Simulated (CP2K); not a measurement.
# HNO (nitroxyl): DFTB2-UFF

What is the vertical electron affinity of HNO (nitroxyl) at DFTB2-UFF? 

The results are computed with CP2K 2026.2.

## Step 1: The molecule

HNO: 3 atoms, total charge 0, spin state singlet. As SMILES, `N=O`. The coordinates come from a PBE0-D4/def2-TZVP relaxation.

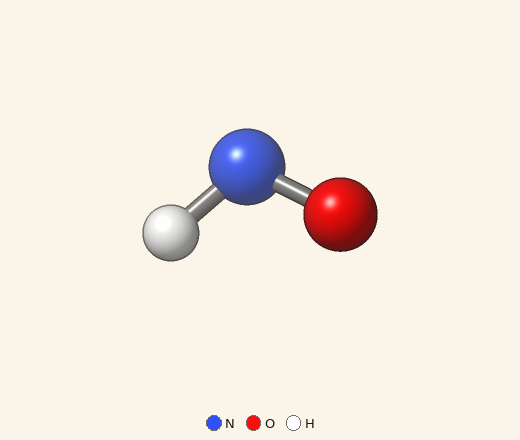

The structure, seen from a chosen angle (nitrogen blue, oxygen red, hydrogen white).

## Step 2: The energy at DFTB2-UFF

The input, mol.inp:

```
&GLOBAL
  PROJECT mol
  RUN_TYPE ENERGY
  PRINT_LEVEL MEDIUM
&END GLOBAL

&FORCE_EVAL
  METHOD QS
  &DFT
    &QS
      METHOD DFTB
      EPS_DEFAULT 1.0E-10
      &DFTB
        SELF_CONSISTENT T
        DISPERSION T
        &PARAMETER
          PARAM_FILE_PATH DFTB/scc
          PARAM_FILE_NAME scc_parameter
          UFF_FORCE_FIELD uff_table
        &END PARAMETER
      &END DFTB
    &END QS
    # no periodic images
    &POISSON
      PERIODIC NONE
      POISSON_SOLVER ANALYTIC
    &END POISSON
    # SCF settings
    &SCF
      SCF_GUESS ATOMIC
      EPS_SCF 1.0E-07
      MAX_SCF 50
      &OT
        MINIMIZER DIIS
        PRECONDITIONER FULL_ALL
      &END OT
      &OUTER_SCF
        EPS_SCF 1.0E-07
        MAX_SCF 8
      &END OUTER_SCF
    &END SCF
    &PRINT
      &MOMENTS
        PERIODIC F
        REFERENCE COM
        MAX_MOMENT 1
      &END MOMENTS
      &MO_CUBES
        NLUMO 5
        NHOMO -1
        WRITE_CUBE F
      &END MO_CUBES
      &HIRSHFELD OFF
      &END HIRSHFELD
    &END PRINT
  &END DFT
  # atoms, cell and kinds
  &SUBSYS
    &CELL
      ABC 9.2 9.1 8.8
      PERIODIC NONE
    &END CELL
    &COORD
      N     -0.283700     0.312790    -0.117160
      O      0.755300     0.397200     0.456500
      H     -0.471600    -0.709980    -0.339350
    &END COORD
    &TOPOLOGY
      &CENTER_COORDINATES
      &END CENTER_COORDINATES
    &END TOPOLOGY
  &END SUBSYS
&END FORCE_EVAL
```

Launch:

```
$ OMP_NUM_THREADS=1 cp2k.psmp mol.inp > mol.out
```

Log:

```text
CP2K| version string:                                       CP2K version 2026.2
 CP2K| Input file name                                                   mol.inp

 GLOBAL| Basis set file name                                           BASIS_SET
 GLOBAL| Potential file name                                           POTENTIAL
 GLOBAL| Coordinate file name                                      __STD_INPUT__
 GLOBAL| Method name                                                        CP2K
 GLOBAL| Project name                                                        mol
 GLOBAL| Run type                                                         ENERGY
 GLOBAL| FFT library                                                       FFTW3
 GLOBAL| Diagonalization library                                       ScaLAPACK
 GLOBAL| Global print level                                               MEDIUM
 GLOBAL| Total number of message passing processes                             1
 GLOBAL| Number of threads for this process                                    1
 GLOBAL| CPU model name                                                  UNKNOWN

 CELL| Volume [angstrom^3]:                                           736.736000
 CELL| Vector a [angstrom]:       9.200     0.000     0.000   |a| =     9.200000
 CELL| Vector b [angstrom]:       0.000     9.100     0.000   |b| =     9.100000
 CELL| Vector c [angstrom]:       0.000     0.000     8.800   |c| =     8.800000
 CELL| Angle (b,c), alpha [degree]:                                    90.000000
 CELL| Angle (a,c), beta  [degree]:                                    90.000000
 CELL| Angle (a,b), gamma [degree]:                                    90.000000
 CELL| Numerically orthorhombic:                                             YES
 CELL| Periodicity                                                          NONE

 GENERATE|  Preliminary Number of Bonds generated:                             0
 GENERATE|  Achieved consistency in connectivity generation.

 ATOMIC KIND INFORMATION

  1. Atomic kind: N                                     Number of atoms:       1

     AE Potential information for                                       Nitrogen
       Gaussian exponent of the core charge distribution:               3.555556
       Electronic configuration (s p d ...):                       4   3   0   0

  2. Atomic kind: O                                     Number of atoms:       1

     AE Potential information for                                         Oxygen
       Gaussian exponent of the core charge distribution:               3.753049
       Electronic configuration (s p d ...):                       4   4   0   0

  3. Atomic kind: H                                     Number of atoms:       1

     AE Potential information for                                       Hydrogen
       Gaussian exponent of the core charge distribution:              12.500000
       Electronic configuration (s p d ...):                       1   0   0   0

 MOLECULE KIND INFORMATION

 All atoms are their own molecule, skipping detailed information

 TOTAL NUMBERS AND MAXIMUM NUMBERS

  Total number of            - Atomic kinds:                                   3
                             - Atoms:                                          3
                             - Shell sets:                                     0
                             - Shells:                                         5
                             - Primitive Cartesian functions:                  0
                             - Cartesian basis functions:                      9
                             - Spherical basis functions:                      9

  Maximum angular momentum of the orbital basis functions:                     1

  LRI_AUX Basis:
  Total number of            - Shell sets:                                     0
                             - Shells:                                         5
                             - Primitive Cartesian functions:                  0
                             - Cartesian basis functions:                      9
                             - Spherical basis functions:                      9
                               Maximum angular momentum                        1

  RI_HXC Basis:
  Total number of            - Shell sets:                                     0
                             - Shells:                                         5
                             - Primitive Cartesian functions:                  0
                             - Cartesian basis functions:                      9
                             - Spherical basis functions:                      9
                               Maximum angular momentum                        1

  AUX_FIT ADMM-Basis:
  Total number of            - Shell sets:                                     0
                             - Shells:                                         5
                             - Primitive Cartesian functions:                  0
                             - Cartesian basis functions:                      9
                             - Spherical basis functions:                      9
                               Maximum angular momentum                        1

  Nuclear Basis:
  Total number of            - Quantum atomic kinds:                           0
                             - Quantum atoms:                                  0
                             - Shell sets:                                     0
                             - Shells:                                         5
                             - Primitive Cartesian functions:                  0
                             - Cartesian basis functions:                      9
                             - Spherical basis functions:                      9
                               Maximum angular momentum                        1

 MODULE QUICKSTEP: ATOMIC COORDINATES IN ANGSTROM

   Atom Kind Element         X             Y             Z       Z(eff)     Mass
      1    1 N     7      4.174450      5.019180      4.224265   5.0000  14.0067
      2    2 O     8      5.213450      5.103590      4.797925   6.0000  15.9994
      3    3 H     1      3.986550      3.996410      4.002075   1.0000   1.0079

 SCF PARAMETERS         Density guess:                                    ATOMIC
                        --------------------------------------------------------
                        max_scf:                                              50
                        max_scf_history:                                       0
                        max_diis:                                              4
                        --------------------------------------------------------
                        eps_scf:                                        1.00E-07
                        eps_scf_history:                                0.00E+00
                        eps_diis:                                       0.00E+00
                        eps_eigval:                                     1.00E-05
                        --------------------------------------------------------
                        level_shift [a.u.]:                             0.000000
                        --------------------------------------------------------
                        Outer loop SCF in use
                        No variables optimised in outer loop
                        eps_scf                                         1.00E-07
                        max_scf                                                8
                        No outer loop optimization
                        step_size                                       5.00E-01

 PW_GRID| Information for grid number                                          1
 PW_GRID| Cutoff [a.u.]                                                      1.0
 PW_GRID| spherical cutoff:                                                   NO
 PW_GRID|   Bounds   1             -4       3                Points:           8
 PW_GRID|   Bounds   2             -4       3                Points:           8
 PW_GRID|   Bounds   3             -4       3                Points:           8
 PW_GRID| Volume element (a.u.^3)   9.710         Volume (a.u.^3)      4971.7410
 PW_GRID| Grid span                                                    FULLSPACE

 POISSON| Solver                                                        ANALYTIC
 POISSON| Periodicity                                                       NONE

 Extrapolation method: initial_guess

 Number of electrons:                                                         12
 Number of occupied orbitals:                                                  6
 Number of molecular orbitals:                                                 6

 Number of orbital functions:                                                  9
 Number of independent orbital functions:                                      9

 SCF WAVEFUNCTION OPTIMIZATION

  ----------------------------------- OT ---------------------------------------
  Minimizer      : DIIS                : direct inversion
                                         in the iterative subspace
                                         using   7 DIIS vectors
                                         safer DIIS on
  Preconditioner : FULL_ALL            : diagonalization, state selective
  Precond_solver : DEFAULT
  stepsize       :    0.15000000                  energy_gap     :    0.08000000
  eps_taylor     :   0.10000E-15                  max_taylor     :             4
  ----------------------------------- OT ---------------------------------------

  Step     Update method      Time    Convergence         Total energy    Change
  ------------------------------------------------------------------------------
     1 OT DIIS     0.15E+00    0.0     0.66294647        -4.6632334554 -4.66E+00
     2 OT DIIS     0.15E+00    0.0     0.73651968        -4.6348546241  2.84E-02
     3 OT DIIS     0.15E+00    0.0     0.12210241        -5.9376668556 -1.30E+00
     4 OT DIIS     0.15E+00    0.0     0.08866094        -5.9638161381 -2.61E-02
     5 OT DIIS     0.15E+00    0.0     0.02712039        -5.9805097889 -1.67E-02
     6 OT DIIS     0.15E+00    0.0     0.01412803        -5.9825715834 -2.06E-03
     7 OT DIIS     0.15E+00    0.0     0.00347113        -5.9832487594 -6.77E-04
     8 OT DIIS     0.15E+00    0.0     0.00189430        -5.9833268674 -7.81E-05
     9 OT DIIS     0.15E+00    0.0     0.00105418        -5.9833809651 -5.41E-05
    10 OT DIIS     0.15E+00    0.0     0.00084002        -5.9833955032 -1.45E-05
    11 OT DIIS     0.15E+00    0.0     0.00014417        -5.9833989442 -3.44E-06
    12 OT DIIS     0.15E+00    0.0     0.00001567        -5.9833991159 -1.72E-07
    13 OT DIIS     0.15E+00    0.0     0.00000432        -5.9833991169 -1.06E-09
    14 OT DIIS     0.15E+00    0.0     0.00000104        -5.9833991170 -7.32E-11
    15 OT DIIS     0.15E+00    0.0     0.00000019        -5.9833991170 -3.33E-12
    16 OT DIIS     0.15E+00    0.0     0.00000005        -5.9833991170 -1.39E-13

  *** SCF run converged in    16 steps ***

  Core Hamiltonian energy:                                     -6.21844698076338
  Repulsive potential energy:                                   0.22623068743589
  Electronic energy:                                            0.00478008352271
  Dispersion energy:                                            0.00403709280735

  Total energy:                                                -5.98339911699743

  outer SCF iter =    1 RMS gradient =   0.50E-07 energy =         -5.9833991170
  outer SCF loop converged in   1 iterations or   16 steps

 MULLIKEN POPULATION ANALYSIS

  # Atom   Element   Kind        Atomic population                    Net charge
       1     N          1                 4.973690                      0.026310
       2     O          2                 6.151046                     -0.151046
       3     H          3                 0.875264                      0.124736
 # Total charge                          12.000000                      0.000000

 TB_DIPOLE| Dipole type                                             non-periodic
 TB_DIPOLE| Ref. Point [Bohr]       8.88991150       9.50435039       8.52829887
 TB_DIPOLE| Moment [a.u.]          -0.34085919      -0.26517843      -0.21611721
 TB_DIPOLE| Moment [Debye]         -0.86637756      -0.67401629      -0.54931511
 TB_DIPOLE| Derivative [a.u.]       0.00000000       0.00000000       0.00000000

 *** WARNING in qs_scf_post_tb.F:608 :: Printing of MO cube files not ***
 *** implemented for TB methods.                                      ***

 ENERGY| Total FORCE_EVAL ( QS ) energy [hartree]             -5.983399116997432

 MEMORY| Estimated peak process memory [MiB]                                 138

 -------------------------------------------------------------------------------
 ----                             MULTIGRID INFO                            ----
 -------------------------------------------------------------------------------
 total grid count     :             0              cutoff [a.u.]            1.00

 -------------------------------------------------------------------------------
 -                                                                             -
 -                                T I M I N G                                  -
 -                                                                             -
 -------------------------------------------------------------------------------
 SUBROUTINE                       CALLS  ASD         SELF TIME        TOTAL TIME
                                MAXIMUM       AVERAGE  MAXIMUM  AVERAGE  MAXIMUM
 CP2K                                 1  1.0    0.002    0.002    0.114    0.114
 qs_energies                          1  2.0    0.000    0.000    0.090    0.090
 scf_env_do_scf                       1  3.0    0.000    0.000    0.088    0.088
 scf_env_do_scf_inner_loop           16  4.0    0.001    0.001    0.084    0.084
 qs_scf_new_mos                      16  5.0    0.000    0.000    0.079    0.079
 qs_scf_loop_do_ot                   16  6.0    0.000    0.000    0.079    0.079
 ot_scf_mini                         16  7.0    0.000    0.000    0.076    0.076
 dbcsr_multiply_generic             377 10.1    0.005    0.005    0.072    0.072
 ot_mini                             16  8.0    0.000    0.000    0.052    0.052
 qs_ot_get_derivative                16  9.0    0.000    0.000    0.041    0.041
 qs_ot_get_derivative_diag           15 10.0    0.000    0.000    0.031    0.031
 make_m2s                           754 11.1    0.002    0.002    0.031    0.031
 qs_init_subsys                       1  2.0    0.014    0.014    0.021    0.021
 multiply_cannon                    377 11.1    0.012    0.012    0.020    0.020
 make_images                        754 12.1    0.006    0.006    0.017    0.017
 -------------------------------------------------------------------------------

 -------------------------------------------------------------------------------
```

Wall time 0.3 s (1 thread of Arm Neoverse V2, shared host).

(Part 1 of 2 ends here.)
